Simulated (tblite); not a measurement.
**Molecular dynamics of C₃H₆N₂O₂Si**

The run: molecular dynamics of C₃H₆N₂O₂Si, SMILES COc1nnc([SiH3])o1. Method and program: GFN2-xTB Langevin dynamics, gas phase (tblite 0.8.0).

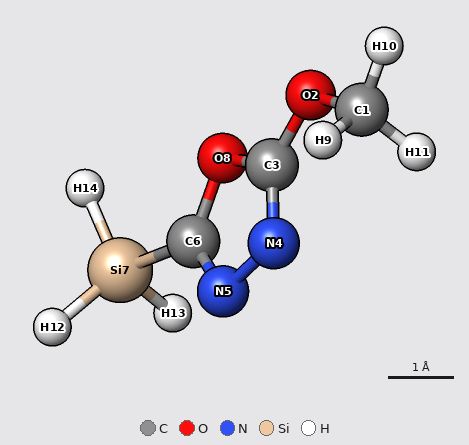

*The starting structure (ball-and-stick view, seen at a tilt; atoms are numbered from 1 in the order of the input).*

Bond lengths as drawn: C–H 1.09 Å, C–N 1.29 Å, C–O 1.32 to 1.42 Å, C–Si 1.88 Å, H–Si 1.46 Å and N–N 1.35 Å.

Input:
```
{"job": {"kind": "md", "xc": "GFN2-xTB", "basis": "xTB", "temperature": 300, "steps": 2000, "every": 50}, "charge": 0, "multiplicity": 1}
C      3.015649     0.444093     0.535041
O      1.751723     0.774978     1.094115
C      0.730179     0.205902     0.486998
N      0.743378    -0.608932    -0.518399
N     -0.551604    -0.919373    -0.759557
C     -1.281034    -0.288250     0.093650
Si    -3.151312    -0.298644     0.260597
O     -0.507236     0.464467     0.937083
H      3.145459    -0.638974     0.499128
H      3.755478     0.900451     1.188186
H      3.099328     0.843158    -0.477711
H     -3.598392    -1.679328     0.108017
H     -3.703389     0.568669    -0.780125
H     -3.448906     0.231310     1.590838
```

The first line tells a small driver script what to run in tblite; the rest is the geometry in Å.

Launch command:
```bash
OMP_NUM_THREADS=1 python <driver script> task.json out
```

The program's output:
```
t/fs     T/K      E/eV
    0.0   232.4   -685.31435
   25.0   134.8   -685.04944
   50.0   180.3   -685.01274
   75.0   160.3   -684.97293
  100.0   275.8   -685.07402
  125.0   243.9   -684.80391
  150.0   153.1   -684.90274
  175.0   190.4   -684.71915
  200.0   236.8   -684.72460
  225.0   324.8   -684.82583
  250.0   323.2   -684.77322
  275.0   436.5   -684.82073
  300.0   343.0   -684.65701
  325.0   450.5   -684.71383
  350.0   442.9   -684.83085
  375.0   295.2   -684.54290
  400.0   385.8   -684.89523
  425.0   200.2   -684.70612
  450.0   273.8   -684.83793
  475.0   186.7   -684.63663
  500.0   221.1   -684.78338
  525.0   254.5   -684.82347
  550.0   236.9   -684.88905
  575.0   265.8   -684.91394
  600.0   245.3   -685.02933
  625.0   233.3   -684.94512
  650.0   306.0   -684.86551
  675.0   384.7   -684.78940
  700.0   386.8   -684.69664
  725.0   419.9   -684.79537
  750.0   272.0   -684.55328
  775.0   387.4   -684.91346
  800.0   353.3   -684.65554
  825.0   338.0   -684.78065
  850.0   380.8   -684.89156
  875.0   291.9   -684.76127
  900.0   296.1   -684.86345
  925.0   335.5   -684.74974
  950.0   301.6   -684.56761
  975.0   302.2   -684.58526
 1000.0   367.6   -684.48572
```

Trajectory as extended XYZ (Å, eV, eV/Å), 15 of the 41 frames kept, from step=0 to step=40:
```
14
Properties=species:S:1:pos:R:3:forces:R:3 step=0 time_fs=0.0 energy=-685.31435 temperature=232.4
C     3.0156    0.4441    0.5350   -0.0012   0.0022   0.0021
O     1.7517    0.7750    1.0941    0.0011  -0.0023  -0.0045
C     0.7302    0.2059    0.4870   -0.0035  -0.0059   0.0037
N     0.7434   -0.6089   -0.5184   -0.0021  -0.0012   0.0005
N    -0.5516   -0.9194   -0.7596    0.0017   0.0043  -0.0008
C    -1.2810   -0.2882    0.0936   -0.0004  -0.0066   0.0012
Si   -3.1513   -0.2986    0.2606   -0.0026  -0.0014   0.0001
O    -0.5072    0.4645    0.9371   -0.0022   0.0034  -0.0063
H     3.1455   -0.6390    0.4991    0.0019   0.0069   0.0013
H     3.7555    0.9005    1.1882   -0.0011   0.0049   0.0001
H     3.0993    0.8432   -0.4777    0.0003  -0.0090   0.0012
H    -3.5984   -1.6793    0.1080   -0.0010   0.0060  -0.0043
H    -3.7034    0.5687   -0.7801    0.0014   0.0006   0.0046
H    -3.4489    0.2313    1.5908    0.0075  -0.0021   0.0011
14
Properties=species:S:1:pos:R:3:forces:R:3 step=3 time_fs=75.0 energy=-684.97293 temperature=160.3
C     3.0003    0.6004    0.3491    0.2585  -1.6881  -1.9937
O     1.7797    0.8819    0.9031   -1.6330   0.5271   1.1275
C     0.7137    0.2151    0.5011    1.4339  -0.4861  -0.7607
N     0.7242   -0.6541   -0.4627   -0.2278   0.1351  -0.7444
N    -0.5775   -0.9746   -0.6787    0.6817  -0.5921   0.2840
C    -1.2741   -0.4069    0.2217   -0.3509   0.9364   0.5688
Si   -3.1544   -0.3218    0.2892   -0.1489   0.7431   1.0094
O    -0.4594    0.4169    1.0327   -1.4036  -0.1321  -0.0316
H     3.1885   -0.4740    0.2237   -0.1841  -0.2131   0.4833
H     3.6852    1.0071    1.0158    1.4180   0.8441   0.8620
H     3.1228    0.9306   -0.6903   -0.1839   0.6580   0.1636
H    -3.7020   -1.6196   -0.0166   -0.0546  -0.3145   0.0055
H    -3.5800    0.6660   -0.6938   -0.0021   0.0808  -0.1630
H    -3.5906    0.2416    1.6459    0.3968  -0.4987  -0.8108
14
Properties=species:S:1:pos:R:3:forces:R:3 step=6 time_fs=150.0 energy=-684.90274 temperature=153.1
C     2.9342    0.7682    0.1472    0.3452   0.8877  -0.3571
O     1.7383    0.9694    0.8976   -0.4456  -0.2137  -0.7446
C     0.7157    0.2302    0.4573    1.2406  -0.2519  -0.4475
N     0.6981   -0.6780   -0.4765    1.6956  -0.1596  -0.5236
N    -0.5373   -1.1366   -0.5707   -0.7134   0.0855   0.1029
C    -1.2534   -0.4997    0.3031   -0.1845  -0.0506  -0.3418
Si   -3.1246   -0.3280    0.3612    0.3058   0.7918   0.8904
O    -0.4594    0.3726    0.9832   -1.6339   0.9954   1.3314
H     3.4255   -0.0928    0.5616    0.4238  -0.4301  -0.0177
H     3.5837    1.6738    0.2580   -0.6549  -0.6476   0.1703
H     2.7517    0.6271   -0.9363   -0.1578  -0.0516   0.5956
H    -3.5843   -1.5609   -0.2569   -0.2046  -0.0309   0.2308
H    -3.6064    0.8578   -0.3462    0.0479  -0.0501  -0.5235
H    -3.3011    0.3088    1.7311   -0.0640  -0.8744  -0.3656
14
Properties=species:S:1:pos:R:3:forces:R:3 step=9 time_fs=225.0 energy=-684.82583 temperature=324.8
C     2.9133    0.8002    0.3161    2.1256   1.1471   0.1436
O     1.6256    1.0743    0.7796    0.3618   0.4579  -0.2412
C     0.7077    0.2590    0.3374    0.2775   0.3567  -0.4193
N     0.8459   -0.7317   -0.4783   -2.2681  -0.5368   1.1243
N    -0.4844   -1.2584   -0.4871    2.7486  -1.4737  -2.4371
C    -1.2297   -0.5057    0.1393   -2.2253   1.7987   2.0906
Si   -3.1113   -0.3994    0.5176    0.6710  -0.2860   0.1034
O    -0.5324    0.5325    0.7526   -0.1061  -0.4259  -0.2149
H     3.2598   -0.1794    0.6044   -0.0330  -0.4279   0.2337
H     3.5939    1.5770    0.7555   -0.6420  -0.5923   0.2445
H     3.1606    0.9178   -0.7454   -1.0432  -0.1703  -0.2408
H    -3.9211   -1.3487   -0.1838   -0.0788  -0.5020  -0.4547
H    -3.5138    0.9212    0.1362   -0.0479   0.6626  -0.1928
H    -3.4152   -0.5855    1.9273    0.2601  -0.0081   0.2607
14
Properties=species:S:1:pos:R:3:forces:R:3 step=11 time_fs=275.0 energy=-684.82073 temperature=436.5
C     3.0479    0.6858    0.3870    0.5284  -0.2950  -1.4448
O     1.6841    1.0491    0.6659    0.6292  -0.6974   0.2373
C     0.7060    0.2247    0.3238    0.2147   0.7898   0.4155
N     0.7355   -0.9061   -0.2871    1.4971   0.2090   0.3883
N    -0.5149   -1.3156   -0.3540   -1.1123  -1.2669  -1.3293
C    -1.2674   -0.3950    0.1083   -1.9757  -0.2795   0.6425
Si   -3.1185   -0.2890    0.4643    0.4299   0.0736   0.4057
O    -0.5785    0.5991    0.6428    1.8900   1.0223  -0.1282
H     3.4331   -0.3728    0.3935   -1.3707   0.6043   0.3235
H     3.6876    1.2294    1.0582   -0.0852   0.4079   0.4947
H     3.2929    1.0375   -0.6431   -0.2417  -0.0851   0.4317
H    -3.6529   -1.3147   -0.4172   -0.2848   0.0621   0.0923
H    -3.6165    1.1001    0.3826    0.1082  -0.2656  -0.3699
H    -3.1052   -0.4768    1.9308   -0.2270  -0.2794  -0.1593
14
Properties=species:S:1:pos:R:3:forces:R:3 step=14 time_fs=350.0 energy=-684.83085 temperature=442.9
C     3.0159    0.4838   -0.0301   -1.3014  -0.6580   1.3255
O     1.7477    1.0663    0.4495    1.7726   0.3938  -0.2741
C     0.7206    0.2772    0.3864   -0.0913  -1.1865  -1.1057
N     0.7523   -0.9726    0.0109   -0.0990  -0.0695   0.5349
N    -0.5186   -1.4066    0.0385   -0.7561   0.6814   0.0302
C    -1.2858   -0.3979    0.3648    0.7739  -0.7143  -0.6281
Si   -3.1500   -0.2077    0.3798    1.0644   1.7666   2.6483
O    -0.5155    0.7235    0.5608   -0.3678   0.2692   0.4774
H     3.1548   -0.5320    0.3806   -0.4049   0.2447  -0.3458
H     3.7934    1.0672    0.3738    0.7300   1.0436   0.5551
H     3.0929    0.4924   -1.0888   -0.3395  -0.1057  -0.8830
H    -3.9705   -1.1331   -0.1874   -1.2831  -1.8110  -1.6842
H    -3.3552    1.2057    0.0155   -0.0347  -0.2637  -0.0379
H    -3.5470   -0.4610    1.8387    0.3369   0.4095  -0.6126
14
Properties=species:S:1:pos:R:3:forces:R:3 step=17 time_fs=425.0 energy=-684.70612 temperature=200.2
C     2.9746    0.5404   -0.5024    0.5454  -0.2992   0.8172
O     1.8576    1.0444    0.2449   -0.8423  -0.2731  -0.8543
C     0.7582    0.2743    0.1977   -0.4761  -1.1034   1.1897
N     0.7072   -1.0285    0.0378   -0.2574   0.2811  -0.0811
N    -0.5851   -1.4538    0.2692    1.0068   1.4510  -0.4376
C    -1.2687   -0.3957    0.5481   -0.1433   0.2426   0.5904
Si   -3.1773   -0.1899    0.6089    1.0345   1.5177   0.4128
O    -0.4698    0.7451    0.6057    0.4155  -0.5911  -0.8078
H     3.8848    0.6479    0.0975   -0.2335   0.1817   0.3335
H     3.2009    1.0592   -1.4280   -0.6794   0.2286  -0.1973
H     2.8469   -0.5210   -0.6514   -0.1629  -0.3169  -0.3228
H    -3.9709   -1.2297    0.1443   -0.6449  -1.6969  -0.5971
H    -3.2462    0.8117   -0.4600   -0.1526   0.2904   0.1085
H    -3.8602    0.2009    1.8662    0.5903   0.0874  -0.1540
14
Properties=species:S:1:pos:R:3:forces:R:3 step=20 time_fs=500.0 energy=-684.78338 temperature=221.1
C     2.9170    0.5781   -0.5640    0.1346   1.0138  -0.3362
O     1.8342    1.0409    0.2316   -0.0390  -0.0644   0.7158
C     0.7692    0.2671    0.2780   -0.0294  -1.3126  -0.2575
N     0.6892   -1.0337    0.0144    1.5279   1.7255  -0.4198
N    -0.5856   -1.3340    0.0633   -0.8317  -1.3108   0.4097
C    -1.2544   -0.3233    0.4540   -1.5246   1.1031  -0.0139
Si   -3.1720   -0.3148    0.7568    1.5615   1.9447   0.6901
O    -0.4279    0.7866    0.5791   -0.0334  -0.4063   0.0755
H     3.8590    0.9810   -0.2414    0.3783   0.2515   1.1409
H     2.7924    1.1444   -1.4791   -0.2073  -0.7145  -0.9867
H     3.0332   -0.4876   -0.6092   -0.4967  -0.3833  -0.3267
H    -3.5854   -1.5680    0.2795   -0.4306  -1.1416  -0.1517
H    -3.8388    0.7646   -0.0122    0.2049  -0.2166   0.0870
H    -3.1984    0.1609    2.1932   -0.2145  -0.4885  -0.6264
14
Properties=species:S:1:pos:R:3:forces:R:3 step=23 time_fs=575.0 energy=-684.91394 temperature=265.8
C     2.9867    0.4111   -0.1538   -0.6718  -2.0202  -0.6895
O     1.7654    1.1100    0.0596   -0.1284  -0.0518  -0.3257
C     0.7406    0.2679    0.1896    0.1787   1.9278  -0.3305
N     0.7610   -0.9838    0.0260   -1.0223  -2.1388   0.0221
N    -0.5482   -1.4183    0.1568   -0.0089   1.3044   0.1103
C    -1.2965   -0.3688    0.3760    1.3909   0.0118  -0.1845
Si   -3.1646   -0.1955    0.7250    1.0954  -0.9856   1.5315
O    -0.4786    0.7762    0.4092   -0.8160  -0.4423   0.0558
H     3.8473    1.0299   -0.0929    0.2490   0.8274   0.0901
H     3.0316   -0.2000   -1.1349   -0.3972   1.1180   1.1473
H     2.9740   -0.3391    0.6366    0.6404  -0.2584   0.0800
H    -3.5942   -1.5934    0.6242   -0.1563   0.1787  -0.1605
H    -3.7960    0.7562   -0.1250   -0.2477   0.4878  -0.4070
H    -3.1827    0.1291    2.2195   -0.1059   0.0415  -0.9396
14
Properties=species:S:1:pos:R:3:forces:R:3 step=26 time_fs=650.0 energy=-684.86551 temperature=306.0
C     3.0533    0.3955   -0.2222    1.0049  -0.5218  -0.7153
O     1.8366    0.9876    0.0300   -0.9013   0.2687   0.2800
C     0.7910    0.2085    0.0613   -1.7581  -0.1823   0.7070
N     0.6245   -1.0809   -0.0311    1.0594   0.3930   0.3670
N    -0.6589   -1.3272    0.2742    0.1965  -1.6048  -0.9709
C    -1.2871   -0.2457    0.4158   -0.8866   1.8637   0.7192
Si   -3.1808   -0.1847    0.8120    0.9925  -0.0739   1.1012
O    -0.3909    0.8335    0.3555   -0.2827  -0.4869  -0.3446
H     3.6239    1.2032   -0.6427    0.5772   0.1637  -0.4848
H     2.9694   -0.4630   -0.8824   -0.1234   0.0306  -0.4847
H     3.5998    0.0118    0.6208   -0.1112   0.0188   0.9925
H    -3.6181   -1.5385    1.0711    0.1850  -0.4212   0.0463
H    -4.1134    0.2672   -0.1632   -0.1777   0.5686  -0.8026
H    -3.3903    0.5574    2.0851    0.2255  -0.0163  -0.4104
14
Properties=species:S:1:pos:R:3:forces:R:3 step=29 time_fs=725.0 energy=-684.79537 temperature=419.9
C     2.9252    0.1067   -0.2383    0.4118   0.6024  -0.2097
O     1.7825    0.9956   -0.0114    1.1718  -1.2052  -0.4110
C     0.7076    0.2449   -0.0168   -0.8631  -0.3394   1.4560
N     0.6568   -1.0511   -0.0161    0.2158  -0.1838  -1.1745
N    -0.6183   -1.4251    0.1638   -0.6315   1.5933   1.2570
C    -1.2785   -0.3195    0.4692    0.7794  -1.0482  -0.7191
Si   -3.0349    0.0261    0.9248   -1.3218  -1.1162   0.4199
O    -0.4955    0.7736    0.3259    0.6713   0.1823  -0.1228
H     3.8303    0.7222   -0.1624   -0.3375   0.0958  -0.0523
H     2.8621   -0.3092   -1.2621   -0.0461   0.0793   0.5642
H     3.0296   -0.7141    0.5009   -0.5566   0.5123  -0.3696
H    -3.5470   -0.9913    1.9341    0.5089   0.7526  -0.4703
H    -3.7159   -0.2380   -0.3151   -0.3852  -0.2861  -0.6010
H    -3.4640    1.3883    1.1478    0.3827   0.3609   0.4332
14
Properties=species:S:1:pos:R:3:forces:R:3 step=31 time_fs=775.0 energy=-684.91346 temperature=387.4
C     2.9602    0.1868   -0.4418    0.8394   1.6856  -0.2140
O     1.8207    0.8753    0.0137    0.1285  -0.1039   0.4424
C     0.7638    0.1203    0.1123   -0.7528   0.1154   1.0923
N     0.6107   -1.1608   -0.0323   -0.2796   0.9022  -0.6517
N    -0.7200   -1.3449    0.1101   -0.2414  -1.9828   0.0754
C    -1.3144   -0.2876    0.4591    1.0122   1.8301  -0.2682
Si   -3.1037    0.0922    0.8868   -0.0275  -0.3525   0.2607
O    -0.3521    0.7572    0.5225   -0.5964  -0.5410  -0.5614
H     3.7568    0.9405   -0.3120   -0.0034  -0.4421   0.0407
H     2.8270    0.0438   -1.4913    0.0953  -0.5566  -0.8584
H     3.1940   -0.7202    0.0682   -0.1223  -0.5580   0.4174
H    -2.9321   -0.4734    2.2522   -0.6508   0.1618  -0.1515
H    -3.9720   -0.6054   -0.1025    0.3145   0.1719   0.4333
H    -3.4833    1.5224    0.9348    0.2842  -0.3301  -0.0570
14
Properties=species:S:1:pos:R:3:forces:R:3 step=34 time_fs=850.0 energy=-684.89156 temperature=380.8
C     2.9267    0.3369   -0.6055   -0.3390  -2.5672  -0.5269
O     1.8786    0.8076    0.1768   -0.9280   1.4984   0.3548
C     0.7543    0.1301    0.1537   -1.1659  -0.5831   0.0033
N     0.5437   -1.0884   -0.2340    0.4567  -0.3669   0.7057
N    -0.7524   -1.4174    0.0760    0.7723   0.8290  -1.3123
C    -1.2977   -0.3169    0.4342   -0.2986   0.0531   1.2223
Si   -3.0239    0.0946    0.9424   -1.0743  -0.3576   0.5929
O    -0.4277    0.6988    0.6154    1.5513  -0.0886  -0.7710
H     3.7711    0.9802   -0.5344    0.4606   0.4610   0.4252
H     2.6398    0.2632   -1.6837    0.0776  -0.1035   0.6910
H     3.1162   -0.7092   -0.1882    0.3729   0.9954  -0.9023
H    -3.1900   -0.1933    2.4173    0.0563   0.0490  -0.7897
H    -3.8220   -0.6773   -0.0248   -0.0672   0.0008   0.3139
H    -3.3060    1.5051    0.7219    0.1253   0.1802  -0.0071
14
Properties=species:S:1:pos:R:3:forces:R:3 step=37 time_fs=925.0 energy=-684.74974 temperature=335.5
C     3.0724    0.2415   -0.3229   -1.3140   1.0514  -0.6455
O     1.8684    0.8232    0.2545    0.7882  -1.5884  -0.5424
C     0.7830    0.0853    0.1414   -1.1624   1.8650   1.1885
N     0.4698   -1.0188   -0.4086    0.5408  -0.8437  -1.0579
N    -0.8746   -1.2085   -0.2560    1.3837  -0.7685  -0.0589
C    -1.2989   -0.2692    0.4665    0.1663   1.8267   0.5203
Si   -3.0635    0.0017    0.9023   -1.8535   0.1430   1.7623
O    -0.3133    0.6906    0.7515   -0.2060  -1.7169  -0.6083
H     3.8787    0.6461    0.1925    1.3282   0.6961   1.3387
H     3.1823    0.6124   -1.3286   -0.2638   0.1102  -0.7029
H     3.1498   -0.8128   -0.3527   -0.5295  -1.0624   0.2842
H    -3.5877   -0.5224    2.2866    0.7941   0.1891  -1.0655
H    -4.0455   -0.5196   -0.0360    0.2491  -0.0984  -0.2585
H    -3.2246    1.4396    1.0808    0.0787   0.1969  -0.1539
14
Properties=species:S:1:pos:R:3:forces:R:3 step=40 time_fs=1000.0 energy=-684.48572 temperature=367.6
C     3.0013    0.4742   -0.4510   -0.4784  -1.8193   2.5716
O     1.8846    0.7194    0.4526    0.2628   0.5026  -0.3095
C     0.7523    0.0732    0.2728   -0.6143   0.2728  -0.8594
N     0.4844   -0.9432   -0.5155    1.0148   0.8873   1.1269
N    -0.8335   -1.1615   -0.4086   -0.0190   0.4197  -0.3173
C    -1.3164   -0.2290    0.3276    0.1762  -0.1819   0.3146
Si   -3.0265   -0.0951    0.9165   -0.6641   0.6055   2.9858
O    -0.3949    0.6229    0.8537    1.4794  -1.5389  -1.3548
H     3.8640    0.8392    0.1185   -0.2141   0.1779  -0.5341
H     2.8718    0.8125   -1.4289   -0.2981   1.0613  -1.1878
H     3.0525   -0.6192   -0.5045    0.3417  -0.0951  -0.1492
H    -3.0519   -1.0577    2.1599   -0.3557   0.2715  -1.3775
H    -3.8586    0.3146   -0.1719   -0.5764  -0.3861  -0.5115
H    -3.0052    1.1343    1.7853   -0.0545  -0.1773  -0.3977
```

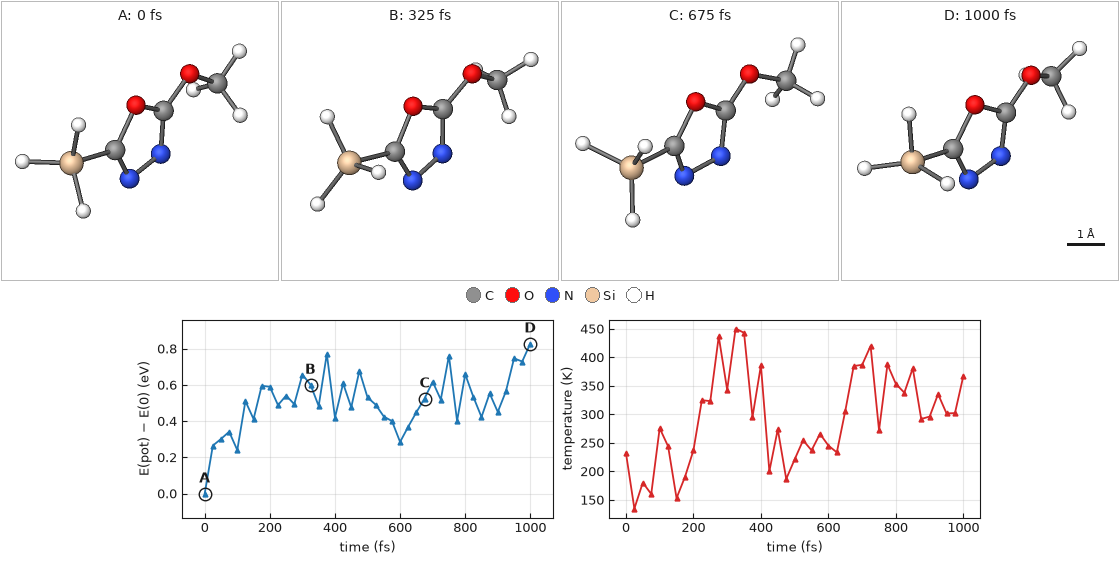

*Frames of the molecular dynamics (ball-and-stick, seen at a tilt) above the curves, on which the letters mark them.*

The trajectory kept here has 41 frames over 1000 fs. The temperature starts at 232 K, ranges from 135 to 450 K and averages 313 K over the second half. The potential energy ends 0.829 eV above its first value. After an unweighted best fit of the last frame on the first, the root-mean-square displacement is 0.71 Å, and H9 has moved furthest (1.42 Å).

Summary:

- outcome: finished
- mean temperature over the second half: 313 K
- trajectory: 41 frames kept, 1000 fs
- hardware: 1 CPU thread, shared host
- wall time: 43 s
- peak memory: 0.19 GiB
